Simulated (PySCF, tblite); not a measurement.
# C₄H₄N₂: protonation

Aim: compute the protonation of C₄H₄N₂ (`c1cnccn1`).

Computed with tblite 0.8.0 and PySCF 2.14.0 and routines of our own; the level stands in each step. Atoms count from 0.

### Step 1. The system as given

10 atoms, charge 0, multiplicity 1; geometry from: start built from the parent or by distance geometry.

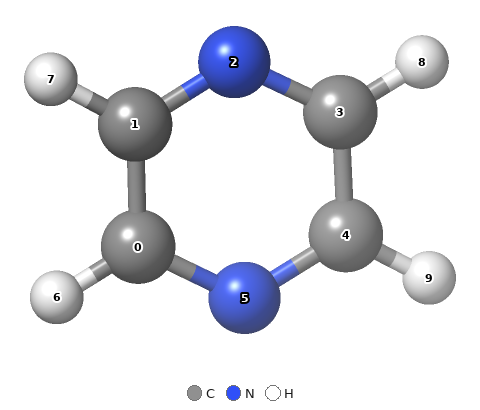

The starting geometry (carbon grey, nitrogen blue, hydrogen white).

### Step 2. Optimising the geometry with GFN2-xTB

What the job is given:

```
{"job": {"kind": "relax", "xc": "GFN2-xTB", "basis": "xTB"}, "charge": 0, "multiplicity": 1}
C      1.146700    -0.746700     0.032100
C      1.221100     0.647300    -0.000600
N      0.095300     1.336200    -0.011900
C     -1.128400     0.753600    -0.057800
C     -1.235100    -0.650300    -0.011000
N     -0.086300    -1.346600     0.006400
H      2.066700    -1.311600     0.056900
H      2.192700     1.168200     0.044400
H     -2.054900     1.309000    -0.069000
H     -2.200100    -1.149800    -0.034400
```

The run is started by

```sh
> OMP_NUM_THREADS=1 python redox_run.py task.json out
```

One launch serves the whole session: the jobs run in the order shown.

What it wrote:

```text
step      E/eV     max force
  0    -446.28724    2.250
  1    -446.44861    1.174
  2    -446.54912    1.021
  3    -446.65552    0.313
  4    -446.65994    0.181
  5    -446.66294    0.165
  6    -446.66522    0.127
  7    -446.66656    0.084
  8    -446.66785    0.103
  9    -446.66865    0.096
 10    -446.66890    0.034
 11    -446.66896    0.016
 12    -446.66900    0.017
 13    -446.66902    0.010
 14    -446.66902    0.006
```

Along the way:

| step | energy from step 0 (eV) | largest force (eV/Å) |
| --- | --- | --- |
| 0 | 0.0000 | 2.2501 |
| 1 | -0.1614 | 1.1742 |
| 2 | -0.2619 | 1.0213 |
| 3 | -0.3683 | 0.3132 |
| 4 | -0.3727 | 0.1813 |
| 5 | -0.3757 | 0.1651 |
| 6 | -0.3780 | 0.1268 |
| 7 | -0.3793 | 0.0840 |
| 8 | -0.3806 | 0.1034 |
| 9 | -0.3814 | 0.0955 |
| 10 | -0.3817 | 0.0345 |
| 11 | -0.3817 | 0.0159 |
| 12 | -0.3818 | 0.0168 |
| 13 | -0.3818 | 0.0104 |
| 14 | -0.3818 | 0.0058 |

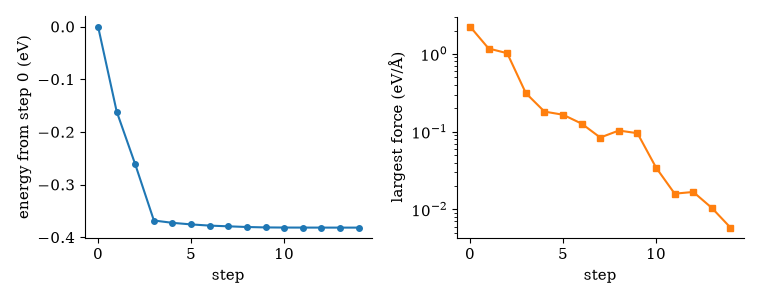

Energy and largest force along the relaxation.

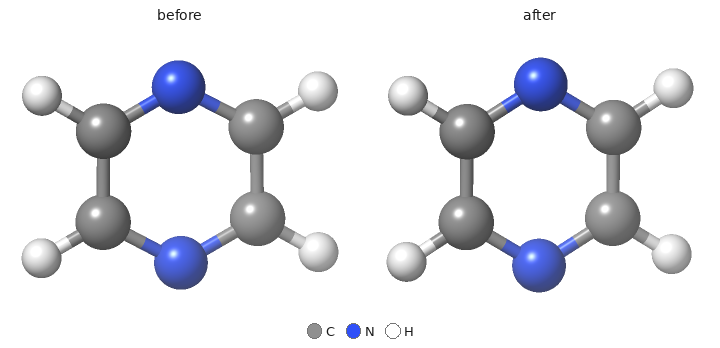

The geometry before (left) and after (right).

Distances of close pairs at the start and the end, largest changes first:

| bond | before (Å) | after (Å) | change (Å) |
| --- | --- | --- | --- |
| C0–N5 | 1.371 | 1.324 | -0.047 |
| N2–C3 | 1.356 | 1.324 | -0.032 |
| C1–H7 | 1.103 | 1.081 | -0.022 |
| C4–N5 | 1.343 | 1.324 | -0.019 |
| C3–C4 | 1.409 | 1.389 | -0.019 |
| C0–C1 | 1.396 | 1.389 | -0.007 |
| C4–H9 | 1.087 | 1.081 | -0.006 |
| C1–N2 | 1.320 | 1.324 | +0.004 |

The final coordinates are the input of the step that follows.

### Step 3. Vibrational analysis with GFN2-xTB

What the job is given:

```
{"job": {"kind": "ir", "xc": "GFN2-xTB", "basis": "xTB"}, "charge": 0, "multiplicity": 1}
C      1.098273    -0.743630     0.028824
C      1.160791     0.644241     0.014790
N      0.064315     1.385467    -0.021749
C     -1.094714     0.745642    -0.040903
C     -1.157302    -0.642236    -0.021322
N     -0.060734    -1.383482     0.011720
H      1.986306    -1.360146     0.054597
H      2.101146     1.177707     0.032986
H     -1.982826     1.361870    -0.072076
H     -2.097490    -1.176124    -0.031923
```

What it wrote:

```text
mode    cm-1     km/mol
  1     240.9      0.01
  2     387.9     23.64
  3     579.5      0.00
  4     657.5      0.00
  5     726.7      0.00
  6     750.5      3.53
  7     906.6      0.00
  8     907.4      0.00
  9     914.5      0.01
 10    1009.8     44.75
 11    1090.5      0.00
 12    1097.3      6.12
 13    1130.5      6.32
 14    1197.7      0.00
 15    1229.2     17.55
 16    1250.5      0.00
 17    1350.9     19.52
 18    1436.5     34.15
 19    1530.5      0.00
 20    1583.0      0.00
 21    3058.4     19.34
 22    3062.0      0.07
 23    3068.3      0.03
 24    3069.4     86.19
ZPE 192.814  H(298)-E 207.070  G(298)-E 123.823 kJ/mol  S 279.21 J/(mol K)
```

The strongest bands and the atoms that carry them (share of the mass-weighted mode):

| cm⁻¹ | km/mol | atoms |
| --- | --- | --- |
| 388 | 23.6 | N5 32 %, N2 32 % |
| 1010 | 44.8 | N2 22 %, N5 21 %, C0 12 %, C3 12 % |
| 1130 | 6.3 | H8 16 %, H7 16 %, H6 16 %, H9 16 % |
| 1229 | 17.6 | C4 17 %, C0 17 %, C1 17 %, C3 17 % |
| 1351 | 19.5 | N2 14 %, N5 14 %, C0 10 %, C3 10 % |
| 1436 | 34.1 | C3 14 %, C4 14 %, C1 14 %, C0 14 % |
| 3058 | 19.3 | H8 28 %, H6 24 %, H7 21 %, H9 20 % |
| 3069 | 86.2 | H9 28 %, H7 24 %, H6 21 %, H8 20 % |

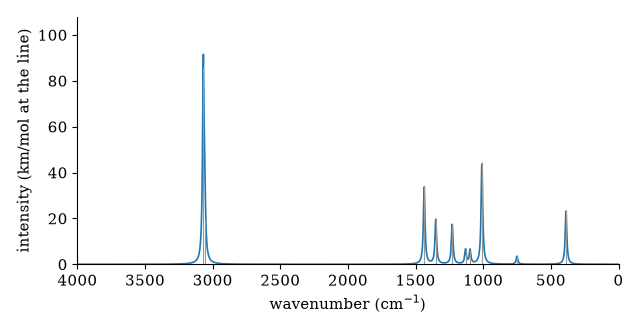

The infrared spectrum from these modes, unscaled. Lines are broadened to a width of 14 cm⁻¹ (Lorentzian).

### Step 4. Optimising the geometry at PBE0-D3(BJ)/def2-SVP

The job, as its differences from that of step 3:

```diff
@@ -1,2 +1,2 @@
-{"job": {"kind": "ir", "xc": "GFN2-xTB", "basis": "xTB"}, "charge": 0, "multiplicity": 1}
+{"job": {"xc": "PBE0", "basis": "def2-SVP", "d3": "d3bj", "grid": 1, "kind": "geom"}, "charge": 0, "multiplicity": 1}
 C      1.098273    -0.743630     0.028824
```

What it wrote:

```text
step   0  E = -263.82238625  max force = 0.010370
step   1  E = -263.82344265  max force = 0.001290
step   2  E = -263.82344959  max force = 0.000057
optimisation converged
```

It took 8.1 s on 1 thread of Arm Neoverse V2, shared host.

Relaxation path:

| step | energy from step 0 (eV) | largest force component (eV/Å) |
| --- | --- | --- |
| 0 | 0.0000 | 0.5332 |
| 1 | -0.0287 | 0.0663 |
| 2 | -0.0289 | 0.0029 |

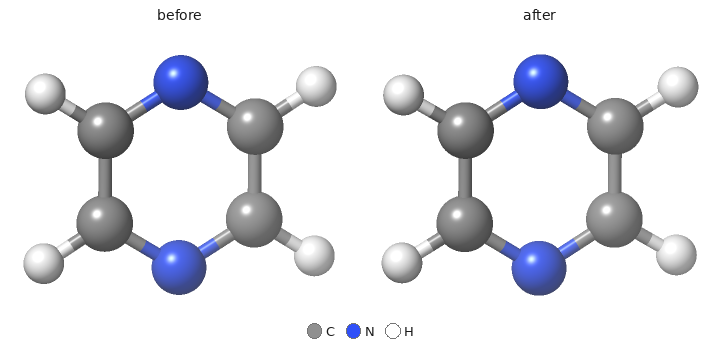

The geometry before (left) and after (right).

Close pairs (by a distance rule), those that changed most:

| bond | before (Å) | after (Å) | change (Å) |
| --- | --- | --- | --- |
| C4–H9 | 1.081 | 1.096 | +0.015 |
| C1–H7 | 1.081 | 1.096 | +0.015 |
| C0–H6 | 1.081 | 1.096 | +0.014 |
| C3–H8 | 1.081 | 1.096 | +0.014 |
| C0–C1 | 1.389 | 1.397 | +0.007 |
| C3–C4 | 1.389 | 1.397 | +0.007 |
| C0–N5 | 1.324 | 1.329 | +0.005 |
| C1–N2 | 1.324 | 1.329 | +0.005 |

The next job starts from the end point, and lists it.

| at the end point | value |
| --- | --- |
| point group (found at 0.08 Å tolerance) | D2h |
| rotational constants (GHz, main isotopes) | 6.430, 5.974, 3.097 |
| dipole moment (D) | 0.00 |

### Step 5. Harmonic vibrations (C4H4N2): PBE0-D3(BJ)/def2-SVP

What the job is given:

```
{"job": {"xc": "PBE0", "basis": "def2-SVP", "d3": "d3bj", "grid": 2, "kind": "hessian"}, "charge": 0, "multiplicity": 1}
C      1.097818    -0.748678     0.033362
C      1.162612     0.646417     0.013521
N      0.066747     1.398176    -0.024943
C     -1.094212     0.750528    -0.042896
C     -1.159026    -0.644555    -0.022052
N     -0.063146    -1.396307     0.015891
H      2.012549    -1.351284     0.064266
H      2.129205     1.162475     0.028836
H     -2.008936     1.353130    -0.074355
H     -2.125633    -1.160604    -0.036803
```

What it wrote:

```text
coarse grid: 8952 points
cycle   1  E = -263.7761396630  dE =  1.005e+00  |g| = 2.488e-01  |ddm| = 3.602e+00
cycle   2  E = -263.7733030390  dE =  2.837e-03  |g| = 2.952e-01  |ddm| = 6.412e-01
cycle   3  E = -263.7917687436  dE = -1.847e-02  |g| = 5.647e-02  |ddm| = 3.032e-01
cycle   4  E = -263.7924345406  dE = -6.658e-04  |g| = 9.171e-03  |ddm| = 4.353e-02
cycle   5  E = -263.7924545573  dE = -2.002e-05  |g| = 3.373e-03  |ddm| = 1.325e-02
cycle   6  E = -263.7924573631  dE = -2.806e-06  |g| = 2.587e-04  |ddm| = 3.610e-03
final grid: 88304 points
cycle   7  E = -263.8234799689  dE = -2.206e-05  |g| = 5.163e-03  |ddm| = 2.097e-02
cycle   8  E = -263.8234797724  dE =  1.965e-07  |g| = 5.482e-03  |ddm| = 1.133e-02
cycle   9  E = -263.8234868224  dE = -7.050e-06  |g| = 1.012e-03  |ddm| = 5.641e-03
cycle  10  E = -263.8234870511  dE = -2.287e-07  |g| = 1.534e-04  |ddm| = 8.859e-04
cycle  11  E = -263.8234870558  dE = -4.662e-09  |g| = 1.945e-05  |ddm| = 1.202e-04
cycle  12  E = -263.8234870558  dE = -8.316e-11  |g| = 3.679e-06  |ddm| = 2.803e-05
converged SCF energy = -263.8234870558

mode    cm-1
  1     350.0
  2     440.8
  3     603.9
  4     727.2
  5     791.4
  6     808.9
  7     952.5
  8    1005.3
  9    1016.8
 10    1037.2
 11    1069.3
 12    1101.6
 13    1178.4
 14    1253.3
 15    1304.1
 16    1362.5
 17    1456.2
 18    1527.9
 19    1648.3
 20    1662.8
 21    3180.4
 22    3181.9
 23    3194.7
 24    3201.3
ZPE 203.704  H(298)-E 217.075  G(298)-E 135.332 kJ/mol  S 274.17 J/(mol K)
```

Run time: 2.2 min. Hardware: 1 thread of Arm Neoverse V2, shared host; peak memory 1.5 GiB.

Zero-point energy 203.70 kJ/mol (xTB gave 192.81).

### Step 6. Single point (C₄H₄N₂): wB97X-D3(BJ)/def2-TZVP

Geometry: PBE0-D3(BJ)/def2-SVP.

The job, as its differences from that of step 5:

```diff
@@ -1,2 +1,2 @@
-{"job": {"xc": "PBE0", "basis": "def2-SVP", "d3": "d3bj", "grid": 2, "kind": "hessian"}, "charge": 0, "multiplicity": 1}
+{"job": {"kind": "sp", "xc": "wB97X", "basis": "def2-TZVP", "d3": "d3bj", "grid": 2}, "charge": 0, "multiplicity": 1}
 C      1.097818    -0.748678     0.033362
```

What it wrote:

```text
coarse grid: 8952 points
cycle   1  E = -264.4955241784  dE =  1.310e+00  |g| = 3.609e-01  |ddm| = 2.531e+00
cycle   2  E = -264.5134615743  dE = -1.794e-02  |g| = 3.096e-01  |ddm| = 4.328e-01
cycle   3  E = -264.5312642559  dE = -1.780e-02  |g| = 5.156e-02  |ddm| = 1.807e-01
cycle   4  E = -264.5319286838  dE = -6.644e-04  |g| = 1.320e-02  |ddm| = 7.779e-02
cycle   5  E = -264.5319805502  dE = -5.187e-05  |g| = 3.958e-03  |ddm| = 2.588e-02
cycle   6  E = -264.5319863597  dE = -5.809e-06  |g| = 8.214e-04  |ddm| = 1.018e-02
final grid: 88304 points
cycle   7  E = -264.5116375437  dE = -4.196e-05  |g| = 1.984e-03  |ddm| = 3.575e-02
cycle   8  E = -264.5116383969  dE = -8.532e-07  |g| = 8.327e-04  |ddm| = 3.432e-03
cycle   9  E = -264.5116385459  dE = -1.490e-07  |g| = 2.765e-04  |ddm| = 8.200e-04
cycle  10  E = -264.5116385673  dE = -2.143e-08  |g| = 8.254e-05  |ddm| = 3.605e-04
cycle  11  E = -264.5116385688  dE = -1.498e-09  |g| = 2.584e-05  |ddm| = 7.335e-05
converged SCF energy = -264.5116385688
```

It took 8.8 s on 1 thread of Arm Neoverse V2, shared host; peak memory 0.68 GiB.

(Part 1 of 2 ends here.)
